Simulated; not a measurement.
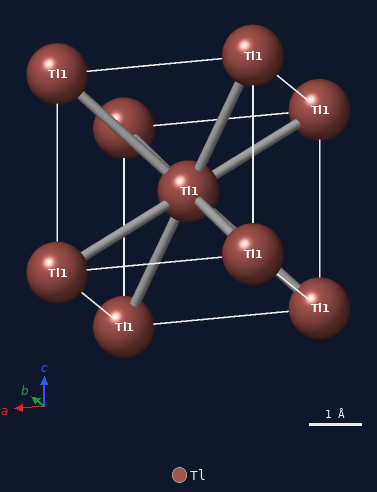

The structure as given in the input (ball-and-stick view of the cell 2 times as large as that of the calculation, set on its symmetry axes, seen at an oblique angle; atoms are numbered from 1 in the order of the input). An atom can appear more than once, as a periodic image.

## Run report: Tl, geometry relaxation

The run: geometry relaxation of Tl (Im-3m, 1 atom in the cell). Method and program: DFT, PBE, PAW with the program's default frozen-core files, scalar-relativistic, no spin polarisation.

The structure was built on a prototype by a generator; it need not be a known phase. It belongs to a series of runs on one base structure; here: cell relaxed at zero pressure. Figures and captions count atoms from 1; the log counts them from 0 in places.

Input
```yaml
crystal:
  lattice:
    - [-1.989339107, 1.989339107, 1.989339107]
    - [1.989339107, -1.989339107, 1.989339107]
    - [1.989339107, 1.989339107, -1.989339107]
  atoms:
    - { symbol: Tl, position: [0.0, 0.0, 0.0] }
kpoints:
  mp_grid: { grid: [15, 15, 15] }
scf:
  occupations: { method: fermi_dirac, width: 0.05 }
hamiltonian:
  xc: pbe
  pseudopotentials: { kind: paw }
output:
  forces: true
  stress: true
relax:
  f_tol: 0.005
  max_steps: 40
  cell: {}
```

Hardware: 1 thread of Arm Neoverse V1, 24 GiB of memory available, shared host.

Launch command:
```bash
dft run input.yaml --threads 1 --pin off --max-ram 3584MiB --backend cpu --events-out ev --progress --plain --runs-dir out
```

Log
```
Engine: dft, aarch64-unknown-linux-gnu
Pseudopotentials: kind: paw
Pseudopotential: Tl, paw, valence charge 13, recommended cutoff 420 eV (normal), Tl.paw
Functional definition: PBE
  parameter kappa = 0.804
  parameter beta = 0.06672455060314922
  exchange = pbe_x(kappa = kappa, mu = beta*pi^2/3)
  correlation = pbe_c(beta = beta)
Crystal: 1 atoms, lattice volume = 31.491 Å³
Basis set: ecut = 420 eV, 627 PW (Γ), exchange–correlation on 48×48×48 points (8 copies of the dense FFT grid, shifted against one another)
Bands: 11, of which v1, the nominal top of the filled ones, is band 7 counted from 1 (6 counted from 0)
Symmetry: 48 space group operations
Space group: Im-3m (ITA 229), of the structure as read, at distance tolerance 3.2e-5 Å
k-points: 120 of 3375
Non-local potential: Tl, projectors of the file, l = 0: 2, l = 1: 2, l = 2: 2, l = 3: 1
PAW form: soft (Blöchl's): semilocal exchange-correlation on the pseudo side does not see the compensation charge
PAW one-centre angular grid: Tl, 590 points (default); XC on 64 Gauss nodes
Initial density: superposition of atomic densities (neutral atoms: chi_scale 0, normalization atom), corrected by the library's trained network
Initial wavefunctions: pseudopotential atomic-orbital guess
Functional: x = pbe(κ = 0.804, μ = 0.2195149727645171), c = pbe(β = 0.06672455060314922)
SCF iter   1: F=—  HF=-11444.148138 eV  |F-HF|=—  |Δ(HF+E_count)|=         —  Δρ=5.89e-4  dr2=5.81e-5  ethr=1.77e-3  ⟨swp⟩=5.9  Hψ=8517  notcnv=0
preconditioner: auto → Kerker (q_TF=auto, 2.354 Å⁻¹)  [metal: Δε(μ)=0.086 eV  Ē_g=17.140 eV  σ=0.050 eV  W_gap=0.40  n_scr=12 (ndim 8)  ℏωp=23.9 eV  f_vac=0.000  D(μ)=0.56/eV (n_scr^D=0)]
SCF iter   2: F=—  HF=-11444.147674 eV  |F-HF|=—  |Δ(HF+E_count)|=   4.63e-4  Δρ=3.11e-4  dr2=2.26e-5  ethr=4.47e-7  ⟨swp⟩=2.4  Hψ=3160  notcnv=0
SCF iter   3: F=—  HF=-11444.147678 eV  |F-HF|=—  |Δ(HF+E_count)|=   3.37e-6  Δρ=1.71e-4  dr2=5.93e-6  ethr=1.74e-7  ⟨swp⟩=2.1  Hψ=1983  notcnv=0
SCF iter   4: F=—  HF=-11444.147681 eV  |F-HF|=—  |Δ(HF+E_count)|=   3.14e-6  Δρ=3.93e-5  dr2=3.76e-7  ethr=4.56e-8  ⟨swp⟩=2.5  Hψ=1736  notcnv=0
iter 5 did not close the SCF: its close was put off for the readings that it lacked (scf_convergence_deferred on its scf_iter line)
SCF iter   5: F=-11444.147681 eV  HF=-11444.147681 eV  |F-HF|=7.18e-9  |Δ(HF+E_count)|=   1.09e-7  Δρ=9.46e-6  dr2=2.04e-8  ethr=2.89e-9  ⟨swp⟩=3.0  Hψ=2077  notcnv=0
SCF iter   6: F=-11444.147681 eV  HF=-11444.147681 eV  |F-HF|=9.75e-10  |Δ(HF+E_count)|=   1.00e-8  Δρ=4.68e-6  dr2=5.52e-9  ethr=1.57e-10  ⟨swp⟩=2.0  Hψ=3918  notcnv=0
SCF 1 converged in 6 iterations: F = -11444.147681 eV  dr2 = 5.52e-9
  greatest PAW one-centre occupation: 0.963 electrons in one spin orbital (limit 2), on the Tl atom at site 0 (counted from 0), in its partial waves of l = 2
relax step   1: F+E_penalty+E_count = -11444.14768103 eV  Δ(F+E_penalty+E_count) = +0.000e0 eV  max|allowed force component| = 0.000e0 eV/Å  Δτ_max = 0.0000 Å  P = -0.041 GPa  Ω = 31.491 Å³  (6 SCF iters, dr2 threshold 1.00e-7 eV, accepted)
Initial density: handed on by an earlier stage of this run
Initial wavefunctions: pseudopotential atomic-orbital guess (no wavefunctions were taken with the density)
iter 1 solved again at ethr=1.84e-7 eV; its pass at ethr=3.10e-3 eV (dr2=2.39e-5 eV) is discarded
SCF iter   1: F=—  HF=-11444.147681 eV  |F-HF|=—  |Δ(HF+E_count)|=         —  Δρ=4.45e-6  dr2=5.35e-9  ethr=1.84e-7  ⟨swp⟩=3.6  Hψ=12291  notcnv=0
eigensolver tolerance schedule: the retry pair's looser diagonalisation over-reported the residual by 4468.72 of it (diagonalisation noise at 0.36 of the residual, at the tolerance the schedule requests for it); recorded, not acted on — ethr = c·dr2/N_el stays at c = 1.0e-1
preconditioner: auto → Kerker (q_TF=auto, 2.354 Å⁻¹)  [metal: Δε(μ)=0.086 eV  Ē_g=17.146 eV  σ=0.050 eV  W_gap=0.41  n_scr=12 (ndim 8)  ℏωp=23.9 eV  f_vac=0.000  D(μ)=0.56/eV (n_scr^D=0)]
SCF iter   2: F=—  HF=-11444.147681 eV  |F-HF|=—  |Δ(HF+E_count)|=   2.56e-9  Δρ=3.28e-6  dr2=2.49e-9  ethr=4.12e-11  ⟨swp⟩=2.1  Hψ=1828  notcnv=0
SCF iter   3: F=—  HF=-11444.147681 eV  |F-HF|=—  |Δ(HF+E_count)|=  6.37e-11  Δρ=6.54e-7  dr2=1.86e-10  ethr=1.91e-11  ⟨swp⟩=1.0  Hψ=1320  notcnv=0
SCF iter   4: F=—  HF=-11444.147681 eV  |F-HF|=—  |Δ(HF+E_count)|=  2.36e-11  Δρ=3.23e-7  dr2=3.33e-11  ethr=1.43e-12  ⟨swp⟩=2.6  Hψ=2097  notcnv=0
SCF iter   5: F=-11444.147681 eV  HF=-11444.147681 eV  |F-HF|=1.82e-12  |Δ(HF+E_count)|=  1.82e-12  Δρ=7.20e-8  dr2=1.07e-12  ethr=1.00e-12  ⟨swp⟩=5.0  Hψ=4861  notcnv=0
SCF 2 converged in 5 iterations: F = -11444.147681 eV  dr2 = 1.07e-12
relax step   2: F+E_penalty+E_count = -11444.14768103 eV  Δ(F+E_penalty+E_count) = -7.094e-10 eV  max|allowed force component| = 0.000e0 eV/Å  Δτ_max = 0.0000 Å  P = -0.041 GPa  Ω = 31.491 Å³  stress off target by 4.14e-2 GPa  SCF on the basis re-selected at this cell (its energy is not comparable with the rows above)  (5 SCF iters)
```

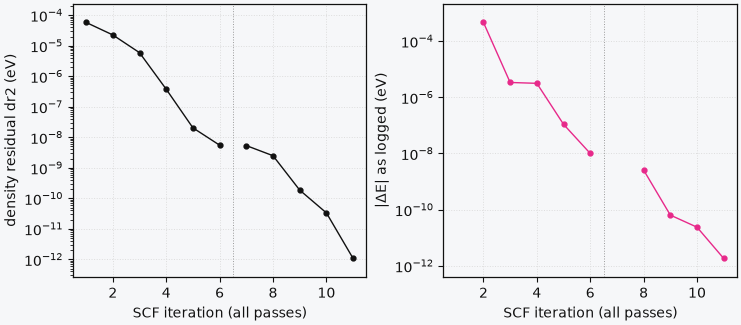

Convergence of the self-consistent field: density residual dr2 and size of the energy change against the SCF iteration. The dotted lines part the SCF passes of the relaxation: geometry steps, rejected trials and re-solves on a re-selected basis. The passes take 6 and 5 iterations.

```
basis re-selected at this cell: Δ(F+E_penalty+E_count) = -7.094e-10 eV, ΔP = +0.000 GPa vs the last step (what re-selecting the basis moved, of the pressure what is left beyond the Pulay correction that the steps carried, after the strain that the cell walked since its last selection, with what the two solves' SCF thresholds leave and, on support functions, any second-order correction that the steps lacked; it is no measure of the basis error at this ecutwfc). This SCF's stress stands 4.14e-2 GPa from its target on what of the cell is left free (relax.cell.stress_tol is 5.00e-2 GPa) and its largest allowed force component is 0.00e0 eV/Å (relax.f_tol is 5.00e-3 eV/Å): within both
SCF converged after 5 iterations
Free energy (F): -11444.147681 eV
Harris-Foulkes:  -11444.147681 eV  (|F-HF|=1.82e-12)
Internal energy: -11444.143005 eV  (E = F + TS)
E sigma→0 (E₀):  -11444.145343 eV
Entropy (-TS):   -0.004676 eV (-4.676 meV/atom)
Fermi energy:    9.164311 eV
--- Per-component energies (eV) ---
  E_band       = -7.914942
  E_kinetic    = 333.003042
  E_local      = -929.903375  (includes V_loc(G=0)·N_el)
  E_nonlocal   = 317.125316
  E_hartree    = 343.045424
  E_xc         = -230.499831
  E_vxc        = -141.795816  (∫ρ·V_xc dr)
  E_paw        = -10163.953482  (= ΣΔE_a)
  E_vpaw       = -272.434970  (= ΣTr[D̂ρ^β])
  E_aug_tail   = 0.000034  (compensation charges beyond the density's cutoff)
  E_ewald      = -1112.960135
  E_smearing   = -0.004676  (= −TS)
  E_closure    = 0.000000  (closes the sum)
  Σ components = -11444.147681   (vs F -11444.147681, Δ=0.00e0)
--- Forces (eV/Å), atoms counted from 1 ---
  atom   1  Tl     0.00000000    -0.00000000    -0.00000000
  max |Σ_I F_I| component: 1.73e-31 eV/Å
--- Stress (GPa, compression-positive) ---
       -0.041363      -0.000000       0.000000
       -0.000000      -0.041363       0.000000
        0.000000       0.000000      -0.041363
  P = ⅓ Tr σ = -0.0414 GPa (-0.414 kbar)
--- Relaxed structure (1 steps of the walk, 1 accepted, 1 SCFs on fresh bases) ---
  F+E_penalty+E_count = -11444.14768103 eV   max|allowed force component| = 0.000e0 eV/Å   (the final SCF, on the basis selected at the relaxed cell)
  cell:  # Å, volume = 31.4910 Å³
    - [-1.989339107, 1.989339107, 1.989339107]
    - [1.989339107, -1.989339107, 1.989339107]
    - [1.989339107, 1.989339107, -1.989339107]
  atoms:
    - { symbol: Tl, position: [0.0, 0.0, 0.0] }
```

Trajectory as extended XYZ (Å, eV, eV/Å), 2 frames, from step=1 to step=2
```
1
Lattice="-1.9893 1.9893 1.9893 1.9893 -1.9893 1.9893 1.9893 1.9893 -1.9893" Properties=species:S:1:pos:R:3:forces:R:3 step=1 energy=-11444.14768 pressure_GPa=-0.04
Tl    0.0000    0.0000    0.0000    0.0000   0.0000   0.0000
1
Lattice="-1.9893 1.9893 1.9893 1.9893 -1.9893 1.9893 1.9893 1.9893 -1.9893" Properties=species:S:1:pos:R:3:forces:R:3 step=2 energy=-11444.14768 pressure_GPa=-0.04
Tl    0.0000    0.0000    0.0000    0.0000   0.0000   0.0000
```

Summary

```tsv
quantity	value
outcome	converged
space group (tolerance 0.01 Å)	Im-3m (229)
electrons treated	13
free energy	−11444.1477 eV
Fermi energy	9.164 eV
pressure	−0.04 GPa
final volume	31.49 Å³
largest force (length of the vector) at the end	under 0.001 eV/Å
final cell	a = 3.446 Å, b = 3.446 Å, c = 3.446 Å, α = 109.47°, β = 109.47°, γ = 109.47°
wall time	3.9 s
peak memory	0.31 GiB
```

Spin–orbit coupling is left out, which matters for Tl.
